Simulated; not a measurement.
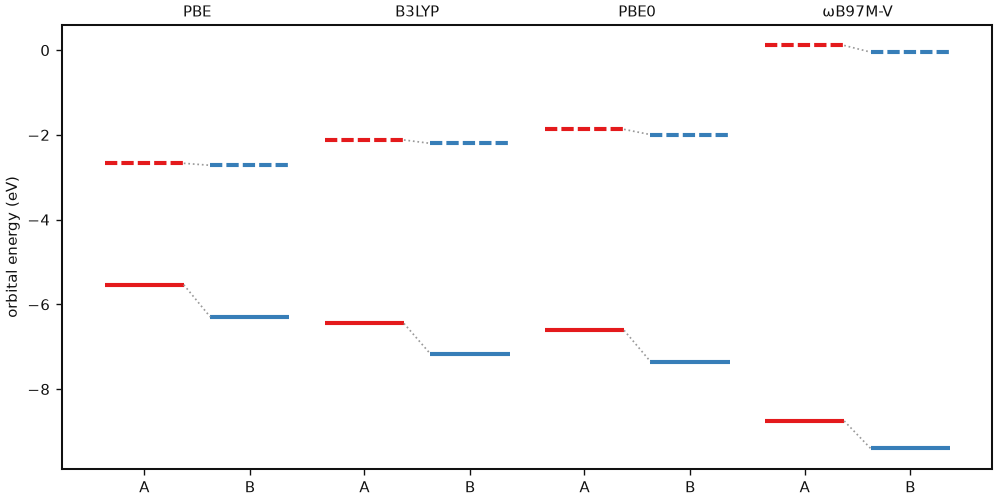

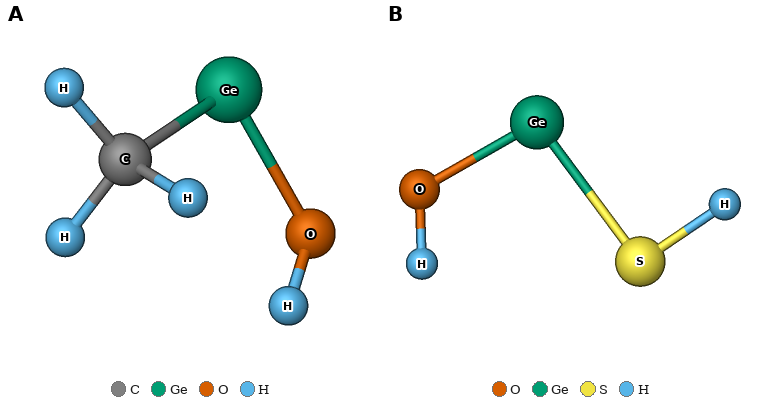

One change: A, CH₄GeO (SMILES [CH3][Ge][OH]), becomes B, GeH₂SO (SMILES [OH][Ge][SH]). CH₃ on Ge is replaced by SH. HOMO (solid) and LUMO (dashed) computed in def2-TZVPP at PBE0-D4/def2-TZVP geometries, both minima by their frequencies, gas phase. Empty levels above zero depend strongly on the basis.

What does the change do to HOMO and LUMO?

PBE: the HOMO falls by 0.76 eV, the LUMO falls by 0.05 eV, and the separation goes from 2.87 to 3.58 eV. B3LYP: the HOMO falls by 0.72 eV, the LUMO falls by 0.08 eV, and the separation goes from 4.33 to 4.97 eV. PBE0: the HOMO falls by 0.74 eV, the LUMO falls by 0.12 eV, and the separation goes from 4.74 to 5.36 eV. ωB97M-V: the HOMO falls by 0.65 eV, the LUMO falls by 0.16 eV, and the separation goes from 8.86 to 9.35 eV.

Do the functionals agree on the effect?

They agree on the direction for both levels; the HOMO shift lies between −0.76 and −0.65 eV and the LUMO shift between −0.16 and −0.05 eV, while the separations themselves differ by up to 6.0 eV between functionals.
